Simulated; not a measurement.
**SiH3OF: molecular dynamics (part 1 of 4)**

- system: SiH3OF
- method: RHF/def2-SVP

It belongs to a series of runs on one base structure; here: dynamics from the highest image of the converged band.

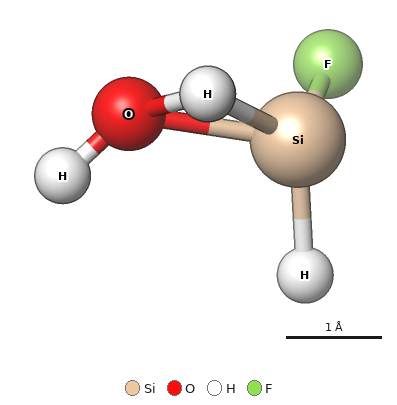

*The input geometry (ball-and-stick view, seen at a tilt).*

Bond lengths as drawn: F–Si 1.61 Å, H–O 0.95 to 1.25 Å, H–Si 1.49 to 1.63 Å and O–Si 1.83 Å.

Summary

| quantity | value |
| --- | --- |
| outcome | finished |
| mean temperature over the second half | 2308 K |
| trajectory | 200 steps, 100 fs |
| ensemble | nve |
| temperature in the input | 100.0 K |
| time step | 0.5 fs |
| potential energy (last step) | −12645.8163 eV |
| mean-field energy (last step) | −12645.8163 eV |
| largest force (length of the vector) (last step) | 3.255 eV/Å |
| hardware | 1 thread of Intel Xeon @ 2.50GHz (Skylake/Cascade Lake), 32 GiB of memory available, shared host |
| wall time | 2.6 min |
| peak memory | 0.11 GiB |

Remarks

So short a trajectory is not equilibrated.

Input
```yaml
crystal:
  periodic: [false, false, false]
  atoms:
    - { symbol: Si, position_ang: [0.183343, 0.029192, -0.337095] }
    - { symbol: O, position_ang: [0.688614, 0.122171, 1.417067] }
    - { symbol: H, position_ang: [0.468102, -0.484778, 2.118887] }
    - { symbol: H, position_ang: [1.5601, -0.03415, 0.531601] }
    - { symbol: F, position_ang: [-0.774603, 1.30674, -0.577999] }
    - { symbol: H, position_ang: [-0.766256, -1.114575, -0.37716] }
basis:
  gaussian: { orbitals: def2-SVP }
hamiltonian:
  xc: hf
md:
  timestep: 0.5
  n_steps: 200
  ensemble: nve
  temperature: 100.0
  initial_velocities: maxwell_boltzmann
  seed: 3920
```

Command:
```bash
dft run input.yaml --threads 1 --pin off --max-ram 2048MiB --backend cpu --events-out ev --progress --plain --runs-dir out
```

What the program printed
```
Engine: dft, x86_64-unknown-linux-gnu
Functional definition: HF
  exchange = exact_x
  correlation = 0
614 factors; integrals over basis functions are off by at most 4.2e-4 eV
mean field evaluation 1: about -12642.2797 eV, gradient 3.6e1 eV
mean field evaluation 2: about -12642.2962 eV, gradient 3.6e1 eV
mean field evaluation 4: about -12644.7549 eV, gradient 2.4e0 eV
mean field evaluation 8: about -12644.7842 eV, gradient 5.2e-4 eV
mean field -12644.78418383 eV, -464.6872478131 hartree, gradient 1.6e-5 eV, S^2 0.000000; 0 other end points of the search recorded, 0 dependent functions left out
the calculation of the forces begins
reference -12644.78418383 eV, -464.6872478131 hartree; 17, 17 occupied and 44, 44 virtual orbitals, 614 factors
md step     0: t =     0.00 fs  T =   100.0 K  F+E_penalty+E_count = -12644.78418383 eV  E_kin = 0.051704 eV  conserved = -12644.73247983 eV  (34 SCF iters)
these checks for a lower state are left out or cut short: starts, cluster_reference, orbital_swaps, neighbouring_geometries, increment
614 factors; integrals over basis functions are off by at most 4.2e-4 eV
mean field evaluation 16: about -12644.7826 eV, gradient 2.1e-3 eV
mean field -12644.78263941 eV, -464.6871910566 hartree, gradient 2.4e-5 eV, S^2 0.000000; 0 other end points of the search recorded, 0 dependent functions left out
the calculation of the forces begins
reference -12644.78263941 eV, -464.6871910566 hartree; 17, 17 occupied and 44, 44 virtual orbitals, 614 factors
md step     1: t =     0.50 fs  T =    97.1 K  F+E_penalty+E_count = -12644.78263941 eV  E_kin = 0.050205 eV  conserved = -12644.73243418 eV  (36 SCF iters)
[... from here on the SCF iterations and repeated set-up lines of each step are left out, up to the last step ...]
md step     2: t =     1.00 fs  T =    90.2 K  F+E_penalty+E_count = -12644.77896507 eV  E_kin = 0.046652 eV  conserved = -12644.73231337 eV  (36 SCF iters)
md step     3: t =     1.50 fs  T =    82.8 K  F+E_penalty+E_count = -12644.77501518 eV  E_kin = 0.042830 eV  conserved = -12644.73218556 eV  (36 SCF iters)
md step     4: t =     2.00 fs  T =    78.5 K  F+E_penalty+E_count = -12644.77273810 eV  E_kin = 0.040609 eV  conserved = -12644.73212933 eV  (36 SCF iters)
md step     5: t =     2.50 fs  T =    79.0 K  F+E_penalty+E_count = -12644.77299626 eV  E_kin = 0.040822 eV  conserved = -12644.73217465 eV  (36 SCF iters)
md step     6: t =     3.00 fs  T =    82.9 K  F+E_penalty+E_count = -12644.77512098 eV  E_kin = 0.042843 eV  conserved = -12644.73227772 eV  (36 SCF iters)
md step     7: t =     3.50 fs  T =    87.4 K  F+E_penalty+E_count = -12644.77756524 eV  E_kin = 0.045210 eV  conserved = -12644.73235532 eV  (35 SCF iters)
md step     8: t =     4.00 fs  T =    90.5 K  F+E_penalty+E_count = -12644.77915674 eV  E_kin = 0.046813 eV  conserved = -12644.73234419 eV  (35 SCF iters)
md step     9: t =     4.50 fs  T =    92.5 K  F+E_penalty+E_count = -12644.78007544 eV  E_kin = 0.047841 eV  conserved = -12644.73223408 eV  (35 SCF iters)
md step    10: t =     5.00 fs  T =    96.7 K  F+E_penalty+E_count = -12644.78204100 eV  E_kin = 0.049982 eV  conserved = -12644.73205922 eV  (36 SCF iters)
md step    11: t =     5.50 fs  T =   108.2 K  F+E_penalty+E_count = -12644.78780935 eV  E_kin = 0.055941 eV  conserved = -12644.73186862 eV  (35 SCF iters)
md step    12: t =     6.00 fs  T =   132.9 K  F+E_penalty+E_count = -12644.80041979 eV  E_kin = 0.068720 eV  conserved = -12644.73169973 eV  (33 SCF iters)
md step    13: t =     6.50 fs  T =   176.1 K  F+E_penalty+E_count = -12644.82261080 eV  E_kin = 0.091044 eV  conserved = -12644.73156652 eV  (34 SCF iters)
md step    14: t =     7.00 fs  T =   242.1 K  F+E_penalty+E_count = -12644.85661439 eV  E_kin = 0.125152 eV  conserved = -12644.73146287 eV  (34 SCF iters)
md step    15: t =     7.50 fs  T =   334.4 K  F+E_penalty+E_count = -12644.90429285 eV  E_kin = 0.172910 eV  conserved = -12644.73138323 eV  (35 SCF iters)
md step    16: t =     8.00 fs  T =   456.3 K  F+E_penalty+E_count = -12644.96730839 eV  E_kin = 0.235944 eV  conserved = -12644.73136420 eV  (34 SCF iters)
md step    17: t =     8.50 fs  T =   609.6 K  F+E_penalty+E_count = -12645.04670298 eV  E_kin = 0.315163 eV  conserved = -12644.73153991 eV  (33 SCF iters)
md step    18: t =     9.00 fs  T =   790.9 K  F+E_penalty+E_count = -12645.14110318 eV  E_kin = 0.408944 eV  conserved = -12644.73215876 eV  (33 SCF iters)
md step    19: t =     9.50 fs  T =   986.4 K  F+E_penalty+E_count = -12645.24342735 eV  E_kin = 0.509997 eV  conserved = -12644.73343031 eV  (34 SCF iters)
md step    20: t =    10.00 fs  T =  1167.1 K  F+E_penalty+E_count = -12645.33849869 eV  E_kin = 0.603428 eV  conserved = -12644.73507020 eV  (32 SCF iters)
md step    21: t =    10.50 fs  T =  1300.0 K  F+E_penalty+E_count = -12645.40794794 eV  E_kin = 0.672134 eV  conserved = -12644.73581356 eV  (33 SCF iters)
md step    22: t =    11.00 fs  T =  1380.6 K  F+E_penalty+E_count = -12645.44792605 eV  E_kin = 0.713808 eV  conserved = -12644.73411772 eV  (32 SCF iters)
md step    23: t =    11.50 fs  T =  1463.5 K  F+E_penalty+E_count = -12645.48756114 eV  E_kin = 0.756679 eV  conserved = -12644.73088166 eV  (32 SCF iters)
md step    24: t =    12.00 fs  T =  1629.2 K  F+E_penalty+E_count = -12645.57260319 eV  E_kin = 0.842357 eV  conserved = -12644.73024649 eV  (32 SCF iters)
md step    25: t =    12.50 fs  T =  1888.2 K  F+E_penalty+E_count = -12645.71022712 eV  E_kin = 0.976280 eV  conserved = -12644.73394711 eV  (33 SCF iters)
md step    26: t =    13.00 fs  T =  2147.2 K  F+E_penalty+E_count = -12645.84833280 eV  E_kin = 1.110200 eV  conserved = -12644.73813297 eV  (33 SCF iters)
md step    27: t =    13.50 fs  T =  2296.9 K  F+E_penalty+E_count = -12645.92678818 eV  E_kin = 1.187583 eV  conserved = -12644.73920559 eV  (32 SCF iters)
md step    28: t =    14.00 fs  T =  2302.8 K  F+E_penalty+E_count = -12645.92811043 eV  E_kin = 1.190644 eV  conserved = -12644.73746642 eV  (33 SCF iters)
md step    29: t =    14.50 fs  T =  2208.3 K  F+E_penalty+E_count = -12645.87663311 eV  E_kin = 1.141801 eV  conserved = -12644.73483248 eV  (34 SCF iters)
md step    30: t =    15.00 fs  T =  2087.8 K  F+E_penalty+E_count = -12645.81208456 eV  E_kin = 1.079480 eV  conserved = -12644.73260505 eV  (33 SCF iters)
md step    31: t =    15.50 fs  T =  2008.1 K  F+E_penalty+E_count = -12645.76948867 eV  E_kin = 1.038287 eV  conserved = -12644.73120141 eV  (34 SCF iters)
md step    32: t =    16.00 fs  T =  2013.4 K  F+E_penalty+E_count = -12645.77161439 eV  E_kin = 1.041012 eV  conserved = -12644.73060196 eV  (31 SCF iters)
md step    33: t =    16.50 fs  T =  2123.0 K  F+E_penalty+E_count = -12645.82839976 eV  E_kin = 1.097689 eV  conserved = -12644.73071115 eV  (33 SCF iters)
md step    34: t =    17.00 fs  T =  2333.4 K  F+E_penalty+E_count = -12645.93799528 eV  E_kin = 1.206466 eV  conserved = -12644.73152929 eV  (33 SCF iters)
md step    35: t =    17.50 fs  T =  2617.9 K  F+E_penalty+E_count = -12646.08674420 eV  E_kin = 1.353570 eV  conserved = -12644.73317422 eV  (32 SCF iters)
md step    36: t =    18.00 fs  T =  2924.7 K  F+E_penalty+E_count = -12646.24787187 eV  E_kin = 1.512169 eV  conserved = -12644.73570250 eV  (33 SCF iters)
md step    37: t =    18.50 fs  T =  3178.2 K  F+E_penalty+E_count = -12646.38184495 eV  E_kin = 1.643239 eV  conserved = -12644.73860598 eV  (32 SCF iters)
md step    38: t =    19.00 fs  T =  3299.1 K  F+E_penalty+E_count = -12646.44590764 eV  E_kin = 1.705778 eV  conserved = -12644.74012993 eV  (32 SCF iters)
md step    39: t =    19.50 fs  T =  3256.0 K  F+E_penalty+E_count = -12646.42119009 eV  E_kin = 1.683462 eV  conserved = -12644.73772774 eV  (32 SCF iters)
md step    40: t =    20.00 fs  T =  3123.7 K  F+E_penalty+E_count = -12646.34677001 eV  E_kin = 1.615093 eV  conserved = -12644.73167712 eV  (33 SCF iters)
md step    41: t =    20.50 fs  T =  3058.5 K  F+E_penalty+E_count = -12646.30947900 eV  E_kin = 1.581393 eV  conserved = -12644.72808648 eV  (32 SCF iters)
md step    42: t =    21.00 fs  T =  3147.2 K  F+E_penalty+E_count = -12646.35882329 eV  E_kin = 1.627248 eV  conserved = -12644.73157527 eV  (32 SCF iters)
md step    43: t =    21.50 fs  T =  3306.4 K  F+E_penalty+E_count = -12646.44702814 eV  E_kin = 1.709526 eV  conserved = -12644.73750226 eV  (32 SCF iters)
md step    44: t =    22.00 fs  T =  3383.3 K  F+E_penalty+E_count = -12646.48910669 eV  E_kin = 1.749286 eV  conserved = -12644.73982081 eV  (32 SCF iters)
md step    45: t =    22.50 fs  T =  3305.2 K  F+E_penalty+E_count = -12646.44720209 eV  E_kin = 1.708930 eV  conserved = -12644.73827185 eV  (32 SCF iters)
md step    46: t =    23.00 fs  T =  3104.5 K  F+E_penalty+E_count = -12646.34052681 eV  E_kin = 1.605172 eV  conserved = -12644.73535523 eV  (32 SCF iters)
md step    47: t =    23.50 fs  T =  2860.6 K  F+E_penalty+E_count = -12646.21185528 eV  E_kin = 1.479061 eV  conserved = -12644.73279472 eV  (32 SCF iters)
md step    48: t =    24.00 fs  T =  2649.1 K  F+E_penalty+E_count = -12646.10081040 eV  E_kin = 1.369693 eV  conserved = -12644.73111760 eV  (33 SCF iters)
md step    49: t =    24.50 fs  T =  2521.6 K  F+E_penalty+E_count = -12646.03407108 eV  E_kin = 1.303751 eV  conserved = -12644.73032008 eV  (32 SCF iters)
md step    50: t =    25.00 fs  T =  2502.5 K  F+E_penalty+E_count = -12646.02426471 eV  E_kin = 1.293908 eV  conserved = -12644.73035680 eV  (32 SCF iters)
md step    51: t =    25.50 fs  T =  2589.6 K  F+E_penalty+E_count = -12646.07023812 eV  E_kin = 1.338928 eV  conserved = -12644.73131009 eV  (33 SCF iters)
md step    52: t =    26.00 fs  T =  2751.5 K  F+E_penalty+E_count = -12646.15596976 eV  E_kin = 1.422653 eV  conserved = -12644.73331672 eV  (33 SCF iters)
md step    53: t =    26.50 fs  T =  2926.4 K  F+E_penalty+E_count = -12646.24929893 eV  E_kin = 1.513072 eV  conserved = -12644.73622727 eV  (32 SCF iters)
md step    54: t =    27.00 fs  T =  3030.3 K  F+E_penalty+E_count = -12646.30574235 eV  E_kin = 1.566771 eV  conserved = -12644.73897176 eV  (32 SCF iters)
md step    55: t =    27.50 fs  T =  2992.2 K  F+E_penalty+E_count = -12646.28628338 eV  E_kin = 1.547103 eV  conserved = -12644.73918081 eV  (33 SCF iters)
md step    56: t =    28.00 fs  T =  2817.7 K  F+E_penalty+E_count = -12646.19183906 eV  E_kin = 1.456852 eV  conserved = -12644.73498679 eV  (33 SCF iters)
md step    57: t =    28.50 fs  T =  2622.3 K  F+E_penalty+E_count = -12646.08520577 eV  E_kin = 1.355812 eV  conserved = -12644.72939391 eV  (32 SCF iters)
md step    58: t =    29.00 fs  T =  2544.9 K  F+E_penalty+E_count = -12646.04488259 eV  E_kin = 1.315790 eV  conserved = -12644.72909220 eV  (32 SCF iters)
md step    59: t =    29.50 fs  T =  2595.2 K  F+E_penalty+E_count = -12646.07613293 eV  E_kin = 1.341820 eV  conserved = -12644.73431299 eV  (34 SCF iters)
md step    60: t =    30.00 fs  T =  2647.2 K  F+E_penalty+E_count = -12646.10726406 eV  E_kin = 1.368732 eV  conserved = -12644.73853242 eV  (33 SCF iters)
md step    61: t =    30.50 fs  T =  2585.7 K  F+E_penalty+E_count = -12646.07548431 eV  E_kin = 1.336927 eV  conserved = -12644.73855683 eV  (33 SCF iters)
md step    62: t =    31.00 fs  T =  2397.9 K  F+E_penalty+E_count = -12645.97585094 eV  E_kin = 1.239805 eV  conserved = -12644.73604575 eV  (33 SCF iters)
md step    63: t =    31.50 fs  T =  2146.3 K  F+E_penalty+E_count = -12645.84295622 eV  E_kin = 1.109699 eV  conserved = -12644.73325697 eV  (33 SCF iters)
md step    64: t =    32.00 fs  T =  1909.6 K  F+E_penalty+E_count = -12645.71854712 eV  E_kin = 0.987322 eV  conserved = -12644.73122485 eV  (32 SCF iters)
md step    65: t =    32.50 fs  T =  1749.0 K  F+E_penalty+E_count = -12645.63442787 eV  E_kin = 0.904313 eV  conserved = -12644.73011522 eV  (33 SCF iters)
md step    66: t =    33.00 fs  T =  1699.3 K  F+E_penalty+E_count = -12645.60842664 eV  E_kin = 0.878590 eV  conserved = -12644.72983653 eV  (34 SCF iters)
md step    67: t =    33.50 fs  T =  1769.0 K  F+E_penalty+E_count = -12645.64499702 eV  E_kin = 0.914643 eV  conserved = -12644.73035371 eV  (34 SCF iters)
md step    68: t =    34.00 fs  T =  1941.5 K  F+E_penalty+E_count = -12645.73558874 eV  E_kin = 1.003824 eV  conserved = -12644.73176507 eV  (33 SCF iters)
md step    69: t =    34.50 fs  T =  2172.7 K  F+E_penalty+E_count = -12645.85756865 eV  E_kin = 1.123377 eV  conserved = -12644.73419181 eV  (33 SCF iters)
md step    70: t =    35.00 fs  T =  2391.0 K  F+E_penalty+E_count = -12645.97360986 eV  E_kin = 1.236232 eV  conserved = -12644.73737763 eV  (33 SCF iters)
md step    71: t =    35.50 fs  T =  2510.2 K  F+E_penalty+E_count = -12646.03782349 eV  E_kin = 1.297887 eV  conserved = -12644.73993677 eV  (33 SCF iters)
md step    72: t =    36.00 fs  T =  2475.2 K  F+E_penalty+E_count = -12646.01884530 eV  E_kin = 1.279774 eV  conserved = -12644.73907107 eV  (33 SCF iters)
md step    73: t =    36.50 fs  T =  2333.0 K  F+E_penalty+E_count = -12645.93959371 eV  E_kin = 1.206271 eV  conserved = -12644.73332299 eV  (32 SCF iters)
md step    74: t =    37.00 fs  T =  2247.8 K  F+E_penalty+E_count = -12645.88993360 eV  E_kin = 1.162187 eV  conserved = -12644.72774642 eV  (34 SCF iters)
md step    75: t =    37.50 fs  T =  2359.2 K  F+E_penalty+E_count = -12645.94963559 eV  E_kin = 1.219811 eV  conserved = -12644.72982425 eV  (34 SCF iters)
md step    76: t =    38.00 fs  T =  2614.0 K  F+E_penalty+E_count = -12646.08859191 eV  E_kin = 1.351548 eV  conserved = -12644.73704383 eV  (34 SCF iters)
md step    77: t =    38.50 fs  T =  2821.9 K  F+E_penalty+E_count = -12646.20023646 eV  E_kin = 1.459028 eV  conserved = -12644.74120873 eV  (32 SCF iters)
md step    78: t =    39.00 fs  T =  2852.1 K  F+E_penalty+E_count = -12646.21490420 eV  E_kin = 1.474660 eV  conserved = -12644.74024433 eV  (33 SCF iters)
md step    79: t =    39.50 fs  T =  2709.4 K  F+E_penalty+E_count = -12646.13777398 eV  E_kin = 1.400861 eV  conserved = -12644.73691255 eV  (33 SCF iters)
md step    80: t =    40.00 fs  T =  2476.9 K  F+E_penalty+E_count = -12646.01429480 eV  E_kin = 1.280632 eV  conserved = -12644.73366267 eV  (33 SCF iters)
md step    81: t =    40.50 fs  T =  2246.6 K  F+E_penalty+E_count = -12645.89298985 eV  E_kin = 1.161595 eV  conserved = -12644.73139465 eV  (34 SCF iters)
md step    82: t =    41.00 fs  T =  2086.9 K  F+E_penalty+E_count = -12645.80921631 eV  E_kin = 1.079020 eV  conserved = -12644.73019583 eV  (34 SCF iters)
md step    83: t =    41.50 fs  T =  2034.5 K  F+E_penalty+E_count = -12645.78193427 eV  E_kin = 1.051920 eV  conserved = -12644.73001385 eV  (34 SCF iters)
md step    84: t =    42.00 fs  T =  2094.2 K  F+E_penalty+E_count = -12645.81368104 eV  E_kin = 1.082763 eV  conserved = -12644.73091777 eV  (34 SCF iters)
md step    85: t =    42.50 fs  T =  2236.7 K  F+E_penalty+E_count = -12645.88953314 eV  E_kin = 1.156467 eV  conserved = -12644.73306638 eV  (34 SCF iters)
md step    86: t =    43.00 fs  T =  2396.8 K  F+E_penalty+E_count = -12645.97561592 eV  E_kin = 1.239252 eV  conserved = -12644.73636412 eV  (34 SCF iters)
md step    87: t =    43.50 fs  T =  2481.5 K  F+E_penalty+E_count = -12646.02272022 eV  E_kin = 1.283052 eV  conserved = -12644.73966853 eV  (35 SCF iters)
md step    88: t =    44.00 fs  T =  2410.7 K  F+E_penalty+E_count = -12645.98645464 eV  E_kin = 1.246413 eV  conserved = -12644.74004170 eV  (25 SCF iters)
md step    89: t =    44.50 fs  T =  2197.8 K  F+E_penalty+E_count = -12645.87102738 eV  E_kin = 1.136346 eV  conserved = -12644.73468091 eV  (25 SCF iters)
md step    90: t =    45.00 fs  T =  2001.7 K  F+E_penalty+E_count = -12645.76220939 eV  E_kin = 1.034985 eV  conserved = -12644.72722468 eV  (24 SCF iters)
md step    91: t =    45.50 fs  T =  2011.6 K  F+E_penalty+E_count = -12645.76721166 eV  E_kin = 1.040080 eV  conserved = -12644.72713194 eV  (24 SCF iters)
md step    92: t =    46.00 fs  T =  2229.1 K  F+E_penalty+E_count = -12645.88721151 eV  E_kin = 1.152543 eV  conserved = -12644.73466830 eV  (25 SCF iters)
md step    93: t =    46.50 fs  T =  2463.2 K  F+E_penalty+E_count = -12646.01397448 eV  E_kin = 1.273580 eV  conserved = -12644.74039452 eV  (25 SCF iters)
md step    94: t =    47.00 fs  T =  2545.9 K  F+E_penalty+E_count = -12646.05661730 eV  E_kin = 1.316306 eV  conserved = -12644.74031097 eV  (24 SCF iters)
md step    95: t =    47.50 fs  T =  2454.9 K  F+E_penalty+E_count = -12646.00637008 eV  E_kin = 1.269270 eV  conserved = -12644.73709992 eV  (23 SCF iters)
md step    96: t =    48.00 fs  T =  2266.7 K  F+E_penalty+E_count = -12645.90573868 eV  E_kin = 1.171989 eV  conserved = -12644.73375003 eV  (24 SCF iters)
md step    97: t =    48.50 fs  T =  2075.1 K  F+E_penalty+E_count = -12645.80433524 eV  E_kin = 1.072892 eV  conserved = -12644.73144327 eV  (25 SCF iters)
md step    98: t =    49.00 fs  T =  1949.5 K  F+E_penalty+E_count = -12645.73823268 eV  E_kin = 1.007958 eV  conserved = -12644.73027463 eV  (25 SCF iters)
md step    99: t =    49.50 fs  T =  1926.8 K  F+E_penalty+E_count = -12645.72632749 eV  E_kin = 0.996256 eV  conserved = -12644.73007136 eV  (34 SCF iters)
md step   100: t =    50.00 fs  T =  2013.8 K  F+E_penalty+E_count = -12645.77195972 eV  E_kin = 1.041201 eV  conserved = -12644.73075858 eV  (34 SCF iters)
md step   101: t =    50.50 fs  T =  2188.4 K  F+E_penalty+E_count = -12645.86389157 eV  E_kin = 1.131469 eV  conserved = -12644.73242250 eV  (34 SCF iters)
md step   102: t =    51.00 fs  T =  2399.1 K  F+E_penalty+E_count = -12645.97554803 eV  E_kin = 1.240409 eV  conserved = -12644.73513921 eV  (24 SCF iters)
md step   103: t =    51.50 fs  T =  2566.4 K  F+E_penalty+E_count = -12646.06538540 eV  E_kin = 1.326938 eV  conserved = -12644.73844705 eV  (24 SCF iters)
md step   104: t =    52.00 fs  T =  2603.3 K  F+E_penalty+E_count = -12646.08649315 eV  E_kin = 1.346006 eV  conserved = -12644.74048727 eV  (24 SCF iters)
md step   105: t =    52.50 fs  T =  2472.7 K  F+E_penalty+E_count = -12646.01657526 eV  E_kin = 1.278469 eV  conserved = -12644.73810628 eV  (24 SCF iters)
```
